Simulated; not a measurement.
## Electronic structure of H4NSi···Cl in real space

Input file:

```
crystal:
  periodic: [false, false, false]
  atoms:
    - {symbol: Si, position_ang: [-0.175824, 0.433241, 0.842063]}
    - {symbol: Cl, position_ang: [1.044294, -2.141477, -0.745482]}
    - {symbol: N, position_ang: [-0.218623, 0.349731, -0.769768]}
    - {symbol: H, position_ang: [0.269734, -0.644390, -1.069571]}
    - {symbol: H, position_ang: [-0.738581, 1.621628, 1.518687]}
    - {symbol: H, position_ang: [0.408304, -0.638769, 1.649635]}
    - {symbol: H, position_ang: [-0.589302, 1.020135, -1.425464]}
basis:
  gaussian: {orbitals: def2-TZVPP}
hamiltonian: {xc: pbe0, dispersion: d4}
output: {orbitals: {seedname: orbitals}}
```

Command:

```sh
dft run in.yaml --threads 2 --pin off --events-out ev --progress --plain --max-ram 4352MiB
```

A transition-state structure; geometry: PBE0-D4/def2-TZVP.

All numbers below come from an electronic-structure code, RKS PBE0-D4/def2-TZVPP.

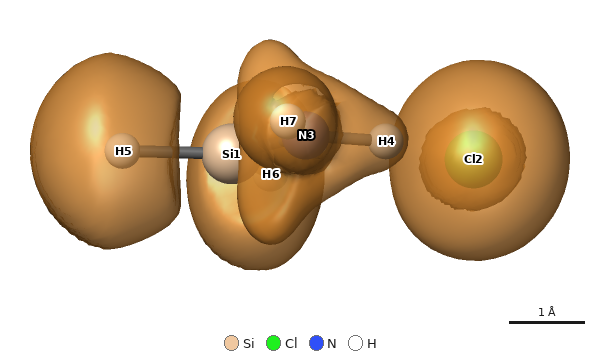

Figure 1. Isosurface of the electron localisation function at 0.75 (orange), seen from one side. Only the valence region is drawn (cores and ρ < 0.01 e/Å³ removed).

> Where are the electrons localised?

At this value the surface marks out two regions around hydrogen nuclei, one region wrapped around Cl (its valence shell) and one joined region spread over several atoms (H, N, Si), in which their bonds and any lone pairs are merged.


Cl2···H4 (1.72 Å): the ELF climbs to about 0.90 towards the hydrogen, whose own shell it is (a closed-shell contact with the geometry of a hydrogen bond). Si–N (1.61 Å): the ELF peaks at about 0.85 between the atoms: a short, strongly polar bond.

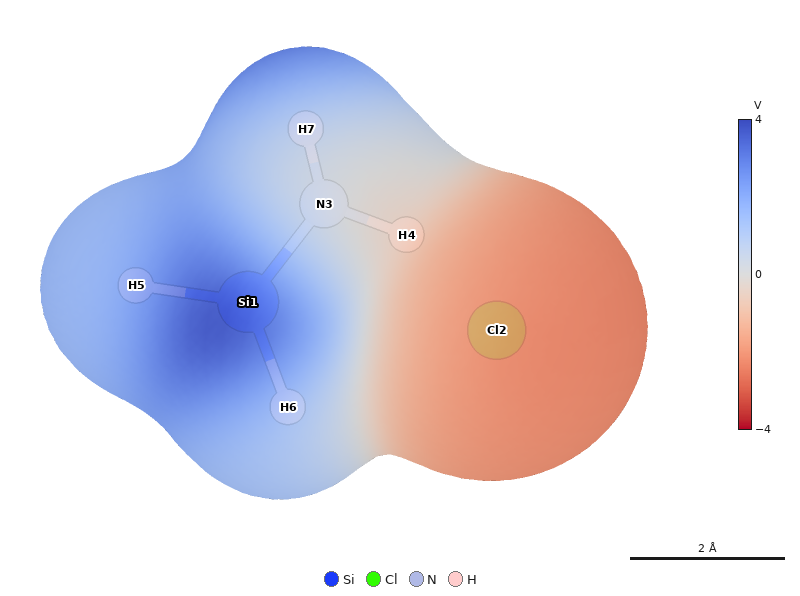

Figure 2. The molecular electrostatic potential painted on the density surface at 0.002 e/bohr³, seen across its widest extent; the colour scale runs from red (negative) to blue (positive).

> Which sites attract a positive test charge, and which a negative one?

A positive charge is drawn to the negative regions and a negative charge to the positive ones. The most negative region (about −2.3 V) lies over Cl2, the most positive (about +3.7 V) over Si1.

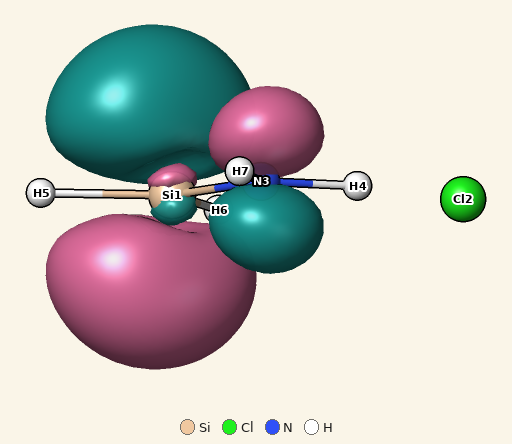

Figure 3. The LUMO at ±0.15 Å⁻³ᐟ² (teal and pink are the two phases), seen from one side.

> What is the character of this orbital?

Its weight (Hirshfeld) is mainly on Si1 (about 70 %) and N3 (about 15 %); it changes sign across the molecular plane (π type). Its energy is −3.17 eV.

Cost: the PBE0-D4/def2-TZVPP run behind this (7 atoms in its input) took 2.3 s (wall time) on 2 threads of Arm Neoverse V2. The host was shared with other jobs. The program was a development build.
